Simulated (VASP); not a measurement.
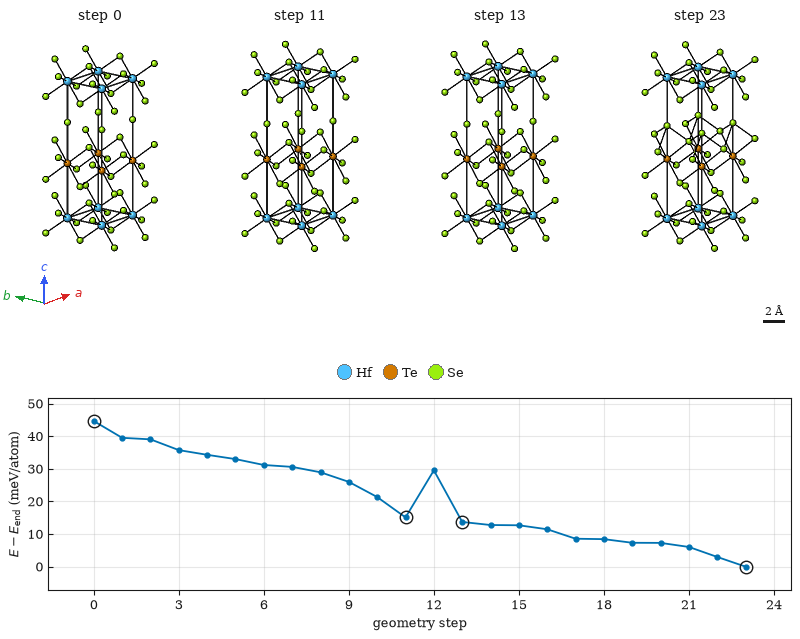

Frames of a relaxation of solid HfTeSe5 (a generated structure, set up in P3m1), marked on the history of the run. A ball-and-stick model of the cell of the calculation, seen from a free direction.

The run lets cell and atoms move.

Computed with VASP, Kohn-Sham DFT of a periodic cell, PBE, VASP PAW PBE potentials, recommended.

Input file:
```
SYSTEM = HfTeSe5
  ALGO = Fast
  EDIFF = 1E-4
  EDIFFG = -0.08
  ENCUT = 520
  GGA = PE
  IBRION = 2
  ISIF = 3
  ISMEAR = 0
  LASPH = .True.
  LCHARG = .False.
  LREAL = .False.
  LWAVE = .False.
  NELM = 60
  NSW = 24
  PREC = Normal
  SIGMA = 0.15
```

Command:
```bash
cat potpaw_PBE.64/Hf_pv/POTCAR potpaw_PBE.64/Te/POTCAR potpaw_PBE.64/Se/POTCAR > POTCAR
mpirun -np 1 vasp_std > vasp.out
```

### What happens along the run?

The relaxation stopped without meeting its thresholds, so the last structure isn't shown to be converged. The atom that moves furthest relative to the cell is a Se atom (0.74 Å along −c). By element the largest moves are Se 0.74 Å, Te 0.28 Å, Hf 0.07 Å. Cell: a = b 3.760 → 3.802 Å (+1.1 %), c 15.400 → 15.910 Å (+3.3 %). Volume +5.6 %. Near-neighbour distances that change, for instance: Se–Se 3.643 → 2.891 Å, Se–Te 2.754 → 2.884 Å, Se–Te 2.754 → 2.801 Å, Hf–Se 2.689 → 2.699 Å. New bonds form, among them: Se–Se (3.64 → 2.89 Å). Bond angles that change, for instance: Te–Se–Te 86.1° → 82.5°, Se–Te–Se 86.1° → 82.5°, Se–Te–Se 93.9° → 96.0°. The space group stays P3m1 (No. 156). The energy falls by 44.7 meV per atom in 23 geometry steps. Largest force component: 0.71 eV/Å at the start, 0.42 eV/Å at the end. The pressure goes from 1.46 to 0.37 GPa. It ran on 1 thread of AMD EPYC 9R14 (Zen 4) (shared host). From step 0 to 11: a Se atom moves most (0.54 Å), volume +6.4 %, energy −29.5 meV per atom. From step 11 to 13: a Se atom moves most (0.06 Å), volume +0.5 %, energy −1.4 meV per atom. From step 13 to 23: a Se atom moves most (0.14 Å), volume −1.2 %, energy −13.7 meV per atom.

```
step  E − E(0), meV/atom  largest force component, eV/Å  pressure, GPa  volume, Å³/atom
   0                0.00                         0.7141           1.46           26.936
   1               -5.14                         0.4848          -0.99           27.906
   2               -5.61                         0.4034          -0.61           27.683
   3               -8.91                         0.2667          -0.28           27.642
   4              -10.36                         0.2755          -0.02           27.594
   5              -11.67                         0.2642           0.06           27.569
   6              -13.48                         0.4657           0.39           27.495
   7              -14.06                         0.4692           0.44           27.520
   8              -15.71                         0.4603           0.29           27.595
   9              -18.66                         0.4602          -0.12           27.746
  10              -23.31                         0.4589          -0.65           28.049
  11              -29.55                         0.6629          -1.31           28.661
  12              -15.11                         1.2683          -1.46           29.912
  13              -30.95                         0.7483          -1.43           28.811
  14              -31.89                         0.9510          -1.61           29.220
  15              -31.97                         0.8603          -1.53           29.035
  16              -33.19                         0.8494          -1.43           29.037
  17              -36.09                         0.8084          -1.14           29.043
  18              -36.22                         0.7321          -0.39           29.055
  19              -37.34                         0.7782          -0.82           29.048
  20              -37.37                         0.7723          -0.75           29.049
  21              -38.62                         0.7072          -0.69           28.989
  22              -41.69                         0.5388          -0.33           28.810
  23              -44.66                         0.4221           0.37           28.453
```

Limits of the set-up: layers or molecules are held without a dispersion correction, so their spacing is unreliable.

The PBE cell relaxation behind this (7 atoms in its input) lasted 3.2 min of wall time on one MPI rank of AMD EPYC 9R14 (Zen 4). The machine was shared, so the time is rough.
